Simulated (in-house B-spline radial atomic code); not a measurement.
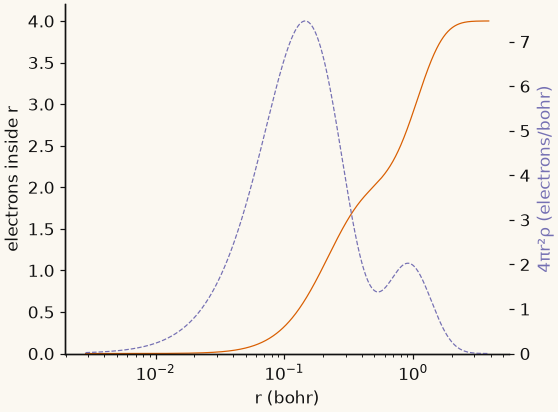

The nitrogen ion N³⁺; electrons: [He] 2s2. The calculation used an in-house B-spline radial code at this level: non-relativistic PBE, spin-polarised, spherical fractional occupations, point nucleus, basis-set limit.

```
Z = 7
electrons = 4.0
configuration = [He] 2s2
hamiltonian = nr
method = pbe,pbe
spin_polarised = True
```

Launched within a batch that task.json describes:
```bash
python run_scf.py task.json out
```

The plot shows the number of electrons inside radius r (solid) and the radial density 4πr²ρ (dashed).

> Describe it and give its main numbers.

The count levels off at 4 electrons. Half of them lie within 0.487 bohr, 90 % within 1.45 bohr and 99 % within 2.23 bohr. The radial density has a minimum at 0.53 bohr, where the count stands at 2.1; this parts the shells that the density resolves.

The calculation behind this took 0.02 s (wall time) on one thread (processor not recorded).
